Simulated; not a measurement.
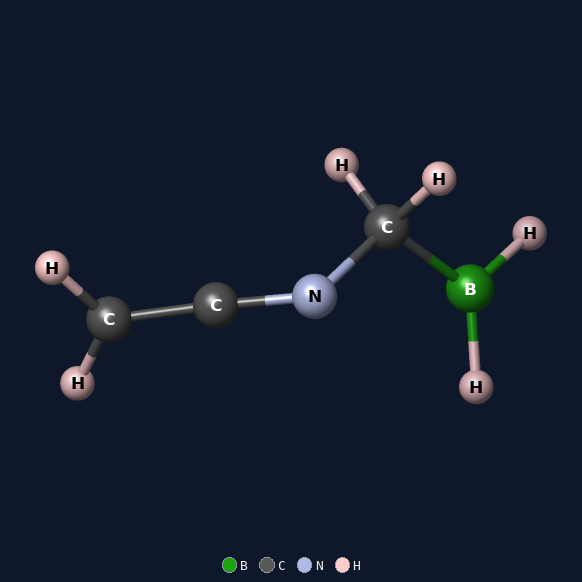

The structure as it stands in the input.

Input file:

```yaml
crystal:
  periodic: [false, false, false]
  atoms:
    - {symbol: B, position_ang: [-1.578889, 0.692198, 1.228469]}
    - {symbol: C, position_ang: [-0.298433, -0.170646, 1.058497]}
    - {symbol: N, position_ang: [0.750792, 0.400340, 0.240825]}
    - {symbol: C, position_ang: [1.070572, -0.011013, -0.852044]}
    - {symbol: C, position_ang: [1.474347, -0.393202, -2.036581]}
    - {symbol: H, position_ang: [-2.469911, 0.232977, 1.881487]}
    - {symbol: H, position_ang: [-1.683886, 1.779627, 0.747811]}
    - {symbol: H, position_ang: [-0.581059, -1.184890, 0.734167]}
    - {symbol: H, position_ang: [0.091359, -0.301681, 2.080748]}
    - {symbol: H, position_ang: [1.011299, 0.008190, -2.927940]}
    - {symbol: H, position_ang: [2.279310, -1.109002, -2.134840]}
basis:
  gaussian: {orbitals: def2-SVP}
hamiltonian: {xc: {name: PBE}}
correlation: {method: rpa}
md: {timestep: 0.5 fs, n_steps: 50, ensemble: nvt_langevin, temperature: 700, initial_velocities: maxwell_boltzmann, friction: 0.01, seed: 433}
```

It was started with:

```sh
dft run in.yaml --threads 2 --pin off --events-out ev --progress --plain --max-ram 4352MiB
```

Output:

```
Error: forces are implemented only for Hartree–Fock and Kohn–Sham states of molecules, for MP2, coupled cluster and FCI on these and for active spaces without a correction or with SC-NEVPT2: ask for no forces
```

The program refused the input.

Cost: the run behind this (11 atoms in its input) lasted 0.05 s of wall time on 2 threads of Arm Neoverse V2. The host was shared with other jobs. The program was a development build.
